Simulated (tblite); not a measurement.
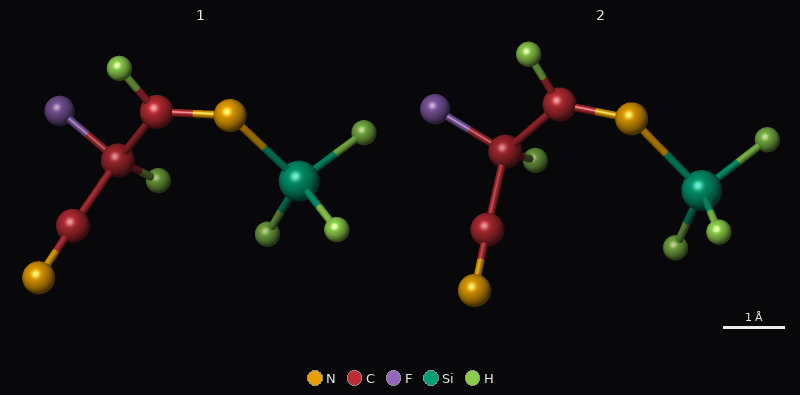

Two geometries of C3H5FN2Si, drawn at one scale. One is the start of a relaxation, the other its converged end. Style: ball-and-stick. Shown face on.

Theory: GFN2-xTB geometry optimisation, gas phase (tblite). 

### Which one is relaxed?

Structure 2 is the relaxed one. The largest move after the best rigid fit is that of an N atom, 0.64 Å. By element the largest moves are N 0.64 Å, H 0.54 Å, F 0.53 Å, C 0.26 Å, Si 0.17 Å. Near-neighbour distances that change, for instance: C–C 1.477 → 1.527 Å, C–F 1.396 → 1.375 Å, C–N 1.257 → 1.239 Å, N–Si 1.744 → 1.727 Å. Among the angles between lasting bonds that change: C–N–Si 123.3° → 136.2°, H–Si–H 106.7° → 114.8°, N–Si–H 108.6° → 101.6°. Among other motions, groups turn about C–C by about 25°. Over 76 geometry steps the energy falls by 6.65 kcal/mol. Cost: 0.66 s on 1 thread of Arm Neoverse N1 (shared host).
